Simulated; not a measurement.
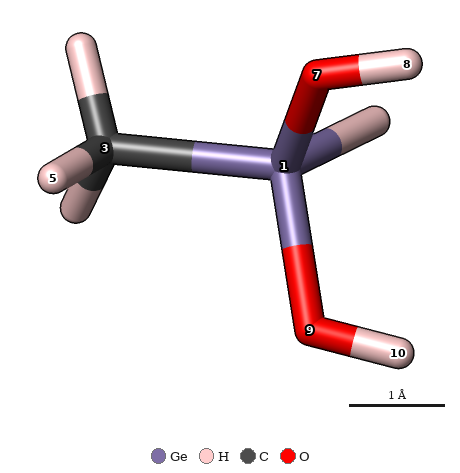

*The starting structure (stick view, seen at a tilt; atoms are numbered from 1 in the order of the input). Sticks mark near contacts.*

**Run report: CH6GeO2, molecular dynamics (part 1 of 2)**

The run: molecular dynamics of CH6GeO2. Method and program: RKS PBE0-D4/def2-SVP.

It belongs to a series of runs on one base structure; here: dynamics from the start. Figures and captions count atoms from 1; the log counts them from 0 in places.

### Input file
```yaml
crystal:
  periodic: [false, false, false]
  atoms:
    - { symbol: Ge, position_ang: [0.045279, -0.0809, 0.023273] }
    - { symbol: H, position_ang: [-0.120458, -0.051206, 1.56164] }
    - { symbol: C, position_ang: [1.842843, -0.003426, -0.652602] }
    - { symbol: H, position_ang: [2.410885, -0.887979, -0.332516] }
    - { symbol: H, position_ang: [1.806019, 0.018444, -1.751147] }
    - { symbol: H, position_ang: [2.349888, 0.903649, -0.295295] }
    - { symbol: O, position_ang: [-0.805937, 1.32104, -0.668003] }
    - { symbol: H, position_ang: [-1.669803, 1.485566, -0.276857] }
    - { symbol: O, position_ang: [-0.646328, -1.597777, -0.599303] }
    - { symbol: H, position_ang: [-1.518289, -1.803809, -0.247691] }
basis:
  gaussian: { orbitals: def2-SVP }
hamiltonian:
  xc: pbe0
  dispersion: d4
md:
  timestep: 0.5
  n_steps: 150
  ensemble: nvt_langevin
  temperature: 500.0
  initial_velocities: maxwell_boltzmann
  seed: 542435
  friction: 0.005
```

Hardware: 2 threads of Arm Neoverse V1, 24 GiB of memory available, shared host.

Command:
```bash
dft run input.yaml --threads 2 --pin off --max-ram 3072MiB --backend cpu --events-out ev --progress --plain --runs-dir out
```

### Output
```
Engine: dft, aarch64-unknown-linux-gnu
Functional definition: PBE0
  parameter a = 0.25
  parameter kappa = 0.804
  parameter beta = 0.06672455060314922
  exchange = (1 - a)*pbe_x(kappa = kappa, mu = beta*pi^2/3) + a*exact_x
  correlation = pbe_c(beta = beta)
1104 factors; integrals over basis functions are off by at most 3.9e-4 eV
mean field evaluation 1: about -61714.1331 eV, gradient 7.5e1 eV
mean field evaluation 2: about -61700.7110 eV, gradient 1.1e2 eV
mean field evaluation 4: about -61724.5315 eV, gradient 4.1e0 eV
mean field evaluation 8: about -61724.5905 eV, gradient 1.5e-1 eV
mean field evaluation 16: about -61724.5905 eV, gradient 1.6e-5 eV
mean field -61724.59050102 eV, -2268.3368624825 hartree, gradient 1.6e-5 eV, S^2 0.000000; 0 other end points of the search recorded, 0 dependent functions left out
the calculation of the forces begins
reference -61724.59052708 eV, -2268.3368634400 hartree; 30, 30 occupied and 74, 74 virtual orbitals, 1104 factors
md step     0: t =     0.00 fs  T =   450.0 K  F+E_penalty+E_count = -61724.73197286 eV  E_kin = 0.581670 eV  (26 SCF iters)
these checks for a lower state are left out or cut short: starts, cluster_reference, orbital_swaps, neighbouring_geometries, increment
1104 factors; integrals over basis functions are off by at most 3.8e-4 eV
mean field -61724.57429883 eV, -2268.3362670629 hartree, gradient 7.2e-5 eV, S^2 0.000000; 0 other end points of the search recorded, 0 dependent functions left out
the calculation of the forces begins
reference -61724.57432503 eV, -2268.3362680259 hartree; 30, 30 occupied and 74, 74 virtual orbitals, 1104 factors
md step     1: t =     0.50 fs  T =   462.8 K  F+E_penalty+E_count = -61724.71577980 eV  E_kin = 0.598231 eV  (26 SCF iters, 3 dispersion substeps)
[... from here on the SCF iterations and repeated set-up lines of each step are left out, up to the last step ...]
md step     2: t =     1.00 fs  T =   432.6 K  F+E_penalty+E_count = -61724.67503305 eV  E_kin = 0.559211 eV  (26 SCF iters, 3 dispersion substeps)
md step     3: t =     1.50 fs  T =   396.7 K  F+E_penalty+E_count = -61724.62732959 eV  E_kin = 0.512810 eV  (26 SCF iters, 3 dispersion substeps)
md step     4: t =     2.00 fs  T =   376.8 K  F+E_penalty+E_count = -61724.58547988 eV  E_kin = 0.487070 eV  (26 SCF iters, 3 dispersion substeps)
md step     5: t =     2.50 fs  T =   355.8 K  F+E_penalty+E_count = -61724.55559953 eV  E_kin = 0.459896 eV  (26 SCF iters, 3 dispersion substeps)
md step     6: t =     3.00 fs  T =   347.1 K  F+E_penalty+E_count = -61724.54469350 eV  E_kin = 0.448631 eV  (26 SCF iters, 3 dispersion substeps)
md step     7: t =     3.50 fs  T =   338.7 K  F+E_penalty+E_count = -61724.55285487 eV  E_kin = 0.437805 eV  (26 SCF iters, 3 dispersion substeps)
md step     8: t =     4.00 fs  T =   358.7 K  F+E_penalty+E_count = -61724.57027387 eV  E_kin = 0.463603 eV  (26 SCF iters, 3 dispersion substeps)
md step     9: t =     4.50 fs  T =   365.5 K  F+E_penalty+E_count = -61724.58279301 eV  E_kin = 0.472423 eV  (26 SCF iters, 3 dispersion substeps)
md step    10: t =     5.00 fs  T =   351.9 K  F+E_penalty+E_count = -61724.57907838 eV  E_kin = 0.454816 eV  (26 SCF iters, 3 dispersion substeps)
md step    11: t =     5.50 fs  T =   326.4 K  F+E_penalty+E_count = -61724.55564441 eV  E_kin = 0.421849 eV  (26 SCF iters, 3 dispersion substeps)
md step    12: t =     6.00 fs  T =   308.3 K  F+E_penalty+E_count = -61724.51766541 eV  E_kin = 0.398541 eV  (26 SCF iters, 3 dispersion substeps)
md step    13: t =     6.50 fs  T =   286.9 K  F+E_penalty+E_count = -61724.48226417 eV  E_kin = 0.370872 eV  (26 SCF iters, 3 dispersion substeps)
md step    14: t =     7.00 fs  T =   280.1 K  F+E_penalty+E_count = -61724.46485944 eV  E_kin = 0.362084 eV  (26 SCF iters, 3 dispersion substeps)
md step    15: t =     7.50 fs  T =   294.2 K  F+E_penalty+E_count = -61724.46885585 eV  E_kin = 0.380347 eV  (26 SCF iters, 3 dispersion substeps)
md step    16: t =     8.00 fs  T =   307.7 K  F+E_penalty+E_count = -61724.48452591 eV  E_kin = 0.397705 eV  (26 SCF iters, 3 dispersion substeps)
md step    17: t =     8.50 fs  T =   315.7 K  F+E_penalty+E_count = -61724.49626118 eV  E_kin = 0.408038 eV  (26 SCF iters, 3 dispersion substeps)
md step    18: t =     9.00 fs  T =   311.7 K  F+E_penalty+E_count = -61724.49441488 eV  E_kin = 0.402872 eV  (26 SCF iters, 3 dispersion substeps)
md step    19: t =     9.50 fs  T =   294.5 K  F+E_penalty+E_count = -61724.47912270 eV  E_kin = 0.380609 eV  (26 SCF iters, 3 dispersion substeps)
md step    20: t =    10.00 fs  T =   282.5 K  F+E_penalty+E_count = -61724.45643273 eV  E_kin = 0.365195 eV  (27 SCF iters, 3 dispersion substeps)
md step    21: t =    10.50 fs  T =   257.0 K  F+E_penalty+E_count = -61724.43339570 eV  E_kin = 0.332224 eV  (27 SCF iters, 3 dispersion substeps)
md step    22: t =    11.00 fs  T =   257.8 K  F+E_penalty+E_count = -61724.41583008 eV  E_kin = 0.333196 eV  (27 SCF iters, 3 dispersion substeps)
md step    23: t =    11.50 fs  T =   256.4 K  F+E_penalty+E_count = -61724.40954718 eV  E_kin = 0.331444 eV  (27 SCF iters, 3 dispersion substeps)
md step    24: t =    12.00 fs  T =   265.2 K  F+E_penalty+E_count = -61724.42011929 eV  E_kin = 0.342842 eV  (27 SCF iters, 3 dispersion substeps)
md step    25: t =    12.50 fs  T =   274.2 K  F+E_penalty+E_count = -61724.44118876 eV  E_kin = 0.354495 eV  (27 SCF iters, 3 dispersion substeps)
md step    26: t =    13.00 fs  T =   296.4 K  F+E_penalty+E_count = -61724.46340210 eV  E_kin = 0.383120 eV  (27 SCF iters, 3 dispersion substeps)
md step    27: t =    13.50 fs  T =   306.1 K  F+E_penalty+E_count = -61724.47319037 eV  E_kin = 0.395693 eV  (27 SCF iters, 3 dispersion substeps)
md step    28: t =    14.00 fs  T =   306.3 K  F+E_penalty+E_count = -61724.45951739 eV  E_kin = 0.395921 eV  (26 SCF iters, 3 dispersion substeps)
md step    29: t =    14.50 fs  T =   287.7 K  F+E_penalty+E_count = -61724.43056462 eV  E_kin = 0.371912 eV  (25 SCF iters, 3 dispersion substeps)
md step    30: t =    15.00 fs  T =   274.6 K  F+E_penalty+E_count = -61724.40915694 eV  E_kin = 0.354895 eV  (26 SCF iters, 3 dispersion substeps)
md step    31: t =    15.50 fs  T =   298.0 K  F+E_penalty+E_count = -61724.41844465 eV  E_kin = 0.385251 eV  (25 SCF iters, 3 dispersion substeps)
md step    32: t =    16.00 fs  T =   329.0 K  F+E_penalty+E_count = -61724.46119114 eV  E_kin = 0.425217 eV  (25 SCF iters, 3 dispersion substeps)
md step    33: t =    16.50 fs  T =   380.7 K  F+E_penalty+E_count = -61724.51155687 eV  E_kin = 0.492127 eV  (25 SCF iters, 3 dispersion substeps)
md step    34: t =    17.00 fs  T =   405.1 K  F+E_penalty+E_count = -61724.53620785 eV  E_kin = 0.523617 eV  (25 SCF iters, 3 dispersion substeps)
md step    35: t =    17.50 fs  T =   381.4 K  F+E_penalty+E_count = -61724.52407347 eV  E_kin = 0.493010 eV  (26 SCF iters, 3 dispersion substeps)
md step    36: t =    18.00 fs  T =   369.8 K  F+E_penalty+E_count = -61724.48699463 eV  E_kin = 0.477961 eV  (27 SCF iters, 3 dispersion substeps)
md step    37: t =    18.50 fs  T =   337.0 K  F+E_penalty+E_count = -61724.44568043 eV  E_kin = 0.435625 eV  (27 SCF iters, 3 dispersion substeps)
md step    38: t =    19.00 fs  T =   316.3 K  F+E_penalty+E_count = -61724.42615750 eV  E_kin = 0.408877 eV  (27 SCF iters, 3 dispersion substeps)
md step    39: t =    19.50 fs  T =   355.2 K  F+E_penalty+E_count = -61724.43839582 eV  E_kin = 0.459150 eV  (26 SCF iters, 3 dispersion substeps)
md step    40: t =    20.00 fs  T =   378.3 K  F+E_penalty+E_count = -61724.47727186 eV  E_kin = 0.488951 eV  (27 SCF iters, 3 dispersion substeps)
md step    41: t =    20.50 fs  T =   415.2 K  F+E_penalty+E_count = -61724.52990290 eV  E_kin = 0.536687 eV  (26 SCF iters, 3 dispersion substeps)
md step    42: t =    21.00 fs  T =   459.8 K  F+E_penalty+E_count = -61724.57897371 eV  E_kin = 0.594329 eV  (26 SCF iters, 3 dispersion substeps)
md step    43: t =    21.50 fs  T =   499.1 K  F+E_penalty+E_count = -61724.60925712 eV  E_kin = 0.645139 eV  (25 SCF iters, 3 dispersion substeps)
md step    44: t =    22.00 fs  T =   504.8 K  F+E_penalty+E_count = -61724.60993357 eV  E_kin = 0.652505 eV  (26 SCF iters, 3 dispersion substeps)
md step    45: t =    22.50 fs  T =   502.1 K  F+E_penalty+E_count = -61724.58106541 eV  E_kin = 0.648987 eV  (26 SCF iters, 3 dispersion substeps)
md step    46: t =    23.00 fs  T =   469.8 K  F+E_penalty+E_count = -61724.53741392 eV  E_kin = 0.607266 eV  (26 SCF iters, 3 dispersion substeps)
md step    47: t =    23.50 fs  T =   458.2 K  F+E_penalty+E_count = -61724.50470830 eV  E_kin = 0.592330 eV  (26 SCF iters, 3 dispersion substeps)
md step    48: t =    24.00 fs  T =   465.1 K  F+E_penalty+E_count = -61724.50367938 eV  E_kin = 0.601169 eV  (27 SCF iters, 3 dispersion substeps)
md step    49: t =    24.50 fs  T =   494.7 K  F+E_penalty+E_count = -61724.52715920 eV  E_kin = 0.639509 eV  (26 SCF iters, 3 dispersion substeps)
md step    50: t =    25.00 fs  T =   508.8 K  F+E_penalty+E_count = -61724.55054039 eV  E_kin = 0.657689 eV  (27 SCF iters, 3 dispersion substeps)
md step    51: t =    25.50 fs  T =   510.2 K  F+E_penalty+E_count = -61724.55587690 eV  E_kin = 0.659427 eV  (26 SCF iters, 3 dispersion substeps)
md step    52: t =    26.00 fs  T =   488.4 K  F+E_penalty+E_count = -61724.53667139 eV  E_kin = 0.631349 eV  (26 SCF iters, 3 dispersion substeps)
md step    53: t =    26.50 fs  T =   430.9 K  F+E_penalty+E_count = -61724.49976513 eV  E_kin = 0.557036 eV  (25 SCF iters, 3 dispersion substeps)
md step    54: t =    27.00 fs  T =   401.9 K  F+E_penalty+E_count = -61724.45957626 eV  E_kin = 0.519461 eV  (26 SCF iters, 3 dispersion substeps)
md step    55: t =    27.50 fs  T =   393.3 K  F+E_penalty+E_count = -61724.42760063 eV  E_kin = 0.508338 eV  (27 SCF iters, 3 dispersion substeps)
md step    56: t =    28.00 fs  T =   378.8 K  F+E_penalty+E_count = -61724.40854653 eV  E_kin = 0.489687 eV  (27 SCF iters, 3 dispersion substeps)
md step    57: t =    28.50 fs  T =   376.2 K  F+E_penalty+E_count = -61724.40332911 eV  E_kin = 0.486328 eV  (27 SCF iters, 3 dispersion substeps)
md step    58: t =    29.00 fs  T =   398.4 K  F+E_penalty+E_count = -61724.40948030 eV  E_kin = 0.514954 eV  (27 SCF iters, 3 dispersion substeps)
md step    59: t =    29.50 fs  T =   403.6 K  F+E_penalty+E_count = -61724.41716614 eV  E_kin = 0.521663 eV  (26 SCF iters, 3 dispersion substeps)
md step    60: t =    30.00 fs  T =   408.1 K  F+E_penalty+E_count = -61724.41733113 eV  E_kin = 0.527509 eV  (27 SCF iters, 3 dispersion substeps)
md step    61: t =    30.50 fs  T =   412.5 K  F+E_penalty+E_count = -61724.40347500 eV  E_kin = 0.533217 eV  (27 SCF iters, 3 dispersion substeps)
md step    62: t =    31.00 fs  T =   379.0 K  F+E_penalty+E_count = -61724.37416246 eV  E_kin = 0.489869 eV  (27 SCF iters, 3 dispersion substeps)
md step    63: t =    31.50 fs  T =   346.9 K  F+E_penalty+E_count = -61724.34186687 eV  E_kin = 0.448430 eV  (27 SCF iters, 3 dispersion substeps)
md step    64: t =    32.00 fs  T =   308.1 K  F+E_penalty+E_count = -61724.32626876 eV  E_kin = 0.398196 eV  (27 SCF iters, 3 dispersion substeps)
md step    65: t =    32.50 fs  T =   324.4 K  F+E_penalty+E_count = -61724.33525602 eV  E_kin = 0.419272 eV  (27 SCF iters, 3 dispersion substeps)
md step    66: t =    33.00 fs  T =   345.1 K  F+E_penalty+E_count = -61724.35766705 eV  E_kin = 0.446077 eV  (27 SCF iters, 3 dispersion substeps)
md step    67: t =    33.50 fs  T =   339.2 K  F+E_penalty+E_count = -61724.37597679 eV  E_kin = 0.438396 eV  (27 SCF iters, 3 dispersion substeps)
md step    68: t =    34.00 fs  T =   335.0 K  F+E_penalty+E_count = -61724.37891836 eV  E_kin = 0.432997 eV  (27 SCF iters, 3 dispersion substeps)
md step    69: t =    34.50 fs  T =   305.0 K  F+E_penalty+E_count = -61724.36766598 eV  E_kin = 0.394235 eV  (27 SCF iters, 3 dispersion substeps)
md step    70: t =    35.00 fs  T =   299.6 K  F+E_penalty+E_count = -61724.34996118 eV  E_kin = 0.387201 eV  (27 SCF iters, 3 dispersion substeps)
md step    71: t =    35.50 fs  T =   283.0 K  F+E_penalty+E_count = -61724.33557910 eV  E_kin = 0.365810 eV  (27 SCF iters, 3 dispersion substeps)
md step    72: t =    36.00 fs  T =   280.5 K  F+E_penalty+E_count = -61724.33302437 eV  E_kin = 0.362561 eV  (27 SCF iters, 3 dispersion substeps)
md step    73: t =    36.50 fs  T =   287.3 K  F+E_penalty+E_count = -61724.34504961 eV  E_kin = 0.371334 eV  (27 SCF iters, 3 dispersion substeps)
md step    74: t =    37.00 fs  T =   293.4 K  F+E_penalty+E_count = -61724.37242304 eV  E_kin = 0.379197 eV  (27 SCF iters, 3 dispersion substeps)
md step    75: t =    37.50 fs  T =   325.3 K  F+E_penalty+E_count = -61724.40950857 eV  E_kin = 0.420463 eV  (27 SCF iters, 3 dispersion substeps)
md step    76: t =    38.00 fs  T =   341.5 K  F+E_penalty+E_count = -61724.44329068 eV  E_kin = 0.441391 eV  (27 SCF iters, 3 dispersion substeps)
md step    77: t =    38.50 fs  T =   356.3 K  F+E_penalty+E_count = -61724.46162225 eV  E_kin = 0.460584 eV  (27 SCF iters, 3 dispersion substeps)
md step    78: t =    39.00 fs  T =   350.4 K  F+E_penalty+E_count = -61724.45728056 eV  E_kin = 0.452963 eV  (27 SCF iters, 3 dispersion substeps)
md step    79: t =    39.50 fs  T =   323.5 K  F+E_penalty+E_count = -61724.43464510 eV  E_kin = 0.418120 eV  (26 SCF iters, 3 dispersion substeps)
md step    80: t =    40.00 fs  T =   345.0 K  F+E_penalty+E_count = -61724.41110297 eV  E_kin = 0.445998 eV  (27 SCF iters, 3 dispersion substeps)
md step    81: t =    40.50 fs  T =   345.1 K  F+E_penalty+E_count = -61724.40663903 eV  E_kin = 0.446128 eV  (27 SCF iters, 3 dispersion substeps)
md step    82: t =    41.00 fs  T =   345.8 K  F+E_penalty+E_count = -61724.43014265 eV  E_kin = 0.446963 eV  (27 SCF iters, 3 dispersion substeps)
md step    83: t =    41.50 fs  T =   385.4 K  F+E_penalty+E_count = -61724.47093770 eV  E_kin = 0.498108 eV  (27 SCF iters, 3 dispersion substeps)
md step    84: t =    42.00 fs  T =   405.2 K  F+E_penalty+E_count = -61724.50910474 eV  E_kin = 0.523770 eV  (27 SCF iters, 3 dispersion substeps)
md step    85: t =    42.50 fs  T =   416.7 K  F+E_penalty+E_count = -61724.52793721 eV  E_kin = 0.538612 eV  (27 SCF iters, 3 dispersion substeps)
md step    86: t =    43.00 fs  T =   420.6 K  F+E_penalty+E_count = -61724.52097816 eV  E_kin = 0.543607 eV  (27 SCF iters, 3 dispersion substeps)
md step    87: t =    43.50 fs  T =   393.3 K  F+E_penalty+E_count = -61724.49786476 eV  E_kin = 0.508393 eV  (27 SCF iters, 3 dispersion substeps)
md step    88: t =    44.00 fs  T =   379.6 K  F+E_penalty+E_count = -61724.47572134 eV  E_kin = 0.490623 eV  (26 SCF iters, 3 dispersion substeps)
md step    89: t =    44.50 fs  T =   369.4 K  F+E_penalty+E_count = -61724.46671145 eV  E_kin = 0.477428 eV  (27 SCF iters, 3 dispersion substeps)
md step    90: t =    45.00 fs  T =   405.8 K  F+E_penalty+E_count = -61724.47317630 eV  E_kin = 0.524522 eV  (27 SCF iters, 3 dispersion substeps)
md step    91: t =    45.50 fs  T =   427.7 K  F+E_penalty+E_count = -61724.49286432 eV  E_kin = 0.552864 eV  (27 SCF iters, 3 dispersion substeps)
md step    92: t =    46.00 fs  T =   464.1 K  F+E_penalty+E_count = -61724.52197472 eV  E_kin = 0.599912 eV  (27 SCF iters, 3 dispersion substeps)
md step    93: t =    46.50 fs  T =   492.2 K  F+E_penalty+E_count = -61724.54876902 eV  E_kin = 0.636238 eV  (27 SCF iters, 3 dispersion substeps)
md step    94: t =    47.00 fs  T =   511.7 K  F+E_penalty+E_count = -61724.55932781 eV  E_kin = 0.661454 eV  (26 SCF iters, 3 dispersion substeps)
md step    95: t =    47.50 fs  T =   503.8 K  F+E_penalty+E_count = -61724.54439400 eV  E_kin = 0.651236 eV  (26 SCF iters, 3 dispersion substeps)
md step    96: t =    48.00 fs  T =   469.2 K  F+E_penalty+E_count = -61724.50746861 eV  E_kin = 0.606435 eV  (26 SCF iters, 3 dispersion substeps)
md step    97: t =    48.50 fs  T =   428.6 K  F+E_penalty+E_count = -61724.46740607 eV  E_kin = 0.553960 eV  (26 SCF iters, 3 dispersion substeps)
md step    98: t =    49.00 fs  T =   402.3 K  F+E_penalty+E_count = -61724.44579028 eV  E_kin = 0.520067 eV  (26 SCF iters, 3 dispersion substeps)
md step    99: t =    49.50 fs  T =   400.7 K  F+E_penalty+E_count = -61724.44771671 eV  E_kin = 0.517976 eV  (26 SCF iters, 3 dispersion substeps)
md step   100: t =    50.00 fs  T =   409.1 K  F+E_penalty+E_count = -61724.46493947 eV  E_kin = 0.528794 eV  (25 SCF iters, 3 dispersion substeps)
md step   101: t =    50.50 fs  T =   427.6 K  F+E_penalty+E_count = -61724.48092942 eV  E_kin = 0.552654 eV  (26 SCF iters, 3 dispersion substeps)
md step   102: t =    51.00 fs  T =   409.9 K  F+E_penalty+E_count = -61724.47690375 eV  E_kin = 0.529881 eV  (26 SCF iters, 3 dispersion substeps)
md step   103: t =    51.50 fs  T =   397.2 K  F+E_penalty+E_count = -61724.45114420 eV  E_kin = 0.513448 eV  (26 SCF iters, 3 dispersion substeps)
md step   104: t =    52.00 fs  T =   370.2 K  F+E_penalty+E_count = -61724.41771327 eV  E_kin = 0.478564 eV  (27 SCF iters, 3 dispersion substeps)
md step   105: t =    52.50 fs  T =   365.0 K  F+E_penalty+E_count = -61724.38893617 eV  E_kin = 0.471850 eV  (27 SCF iters, 3 dispersion substeps)
md step   106: t =    53.00 fs  T =   352.4 K  F+E_penalty+E_count = -61724.37532908 eV  E_kin = 0.455469 eV  (27 SCF iters, 3 dispersion substeps)
md step   107: t =    53.50 fs  T =   360.0 K  F+E_penalty+E_count = -61724.38172045 eV  E_kin = 0.465359 eV  (27 SCF iters, 3 dispersion substeps)
md step   108: t =    54.00 fs  T =   387.1 K  F+E_penalty+E_count = -61724.40326718 eV  E_kin = 0.500345 eV  (27 SCF iters, 3 dispersion substeps)
md step   109: t =    54.50 fs  T =   403.3 K  F+E_penalty+E_count = -61724.43076812 eV  E_kin = 0.521311 eV  (27 SCF iters, 3 dispersion substeps)
md step   110: t =    55.00 fs  T =   415.2 K  F+E_penalty+E_count = -61724.45097278 eV  E_kin = 0.536626 eV  (27 SCF iters, 3 dispersion substeps)
md step   111: t =    55.50 fs  T =   401.7 K  F+E_penalty+E_count = -61724.45045184 eV  E_kin = 0.519230 eV  (27 SCF iters, 3 dispersion substeps)
md step   112: t =    56.00 fs  T =   396.6 K  F+E_penalty+E_count = -61724.42092108 eV  E_kin = 0.512612 eV  (27 SCF iters, 3 dispersion substeps)
md step   113: t =    56.50 fs  T =   373.7 K  F+E_penalty+E_count = -61724.36739878 eV  E_kin = 0.483104 eV  (27 SCF iters, 3 dispersion substeps)
md step   114: t =    57.00 fs  T =   333.4 K  F+E_penalty+E_count = -61724.31404737 eV  E_kin = 0.430895 eV  (27 SCF iters, 3 dispersion substeps)
md step   115: t =    57.50 fs  T =   320.7 K  F+E_penalty+E_count = -61724.28959980 eV  E_kin = 0.414495 eV  (27 SCF iters, 3 dispersion substeps)
md step   116: t =    58.00 fs  T =   338.2 K  F+E_penalty+E_count = -61724.30328372 eV  E_kin = 0.437094 eV  (27 SCF iters, 3 dispersion substeps)
```

Run time: the PBE0-D4/def2-SVP dynamics run behind this (10 atoms in its input) needed 6.2 min of wall time on 2 threads of Arm Neoverse V1. The machine was shared, so the time is rough. The program was a development build.
